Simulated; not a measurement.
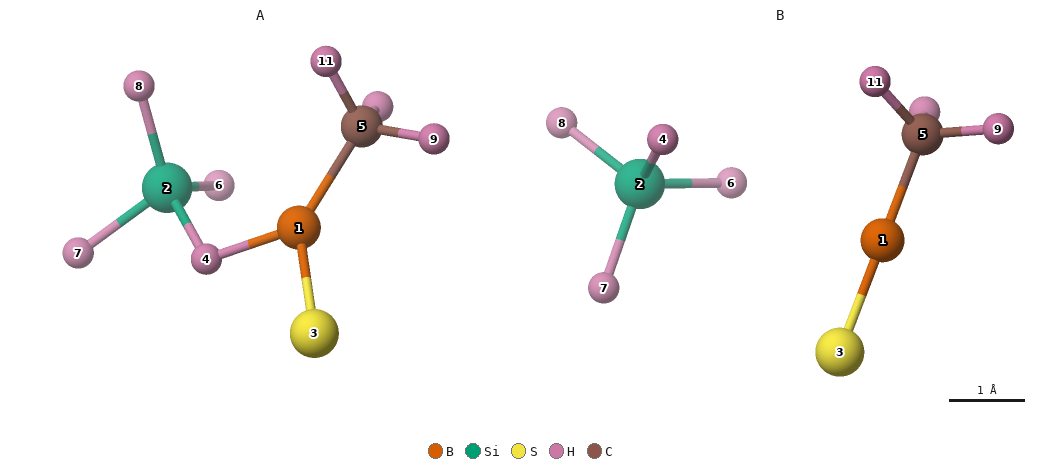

Two geometries of CH7BSSi (started from a transition state, displaced along its imaginary mode), drawn at one scale. One is the start of a relaxation, the other its converged end. Style: ball-and-stick. Shown at a tilt.

Theory: RKS PBE0-D4/def2-TZVP. (force threshold 0.005 eV/Å; at most 200 steps)

Q: Which one is relaxed?

A: Structure B is the relaxed one. Over 67 accepted moves (76 points after the start) the energy falls by 29.9 kcal/mol. The largest force component goes from 1.1 to 0.0036 eV/Å. The line search rejected the trial steps at points 8, 25, 30, 32, 36, 46, 48, 59 and more of the run, counted from 0. The forces were under the threshold at step 20 (counted from 0), but the run went on from there. The largest moves after the best rigid fit, 1.82 Å, are those of H atoms. Largest moves by element: H 1.82 Å, B 0.87 Å, S 0.65 Å, Si 0.64 Å, C 0.61 Å. Among the contacts that change: B–H 1.355 → 3.249 Å, B–Si 2.327 → 3.698 Å, B–C 1.623 → 1.523 Å, B–S 1.658 → 1.609 Å. Bonds break: B–H (1.36 → 3.25 Å). Among the angles between lasting bonds that change: S–B–C 137.9° → 179.8°, H–Si–H 87.0° → 110.1°, H–Si–H 118.0° → 109.2°. The run took 110 s on 4 threads of AMD EPYC 9R45 96-Core (shared host).
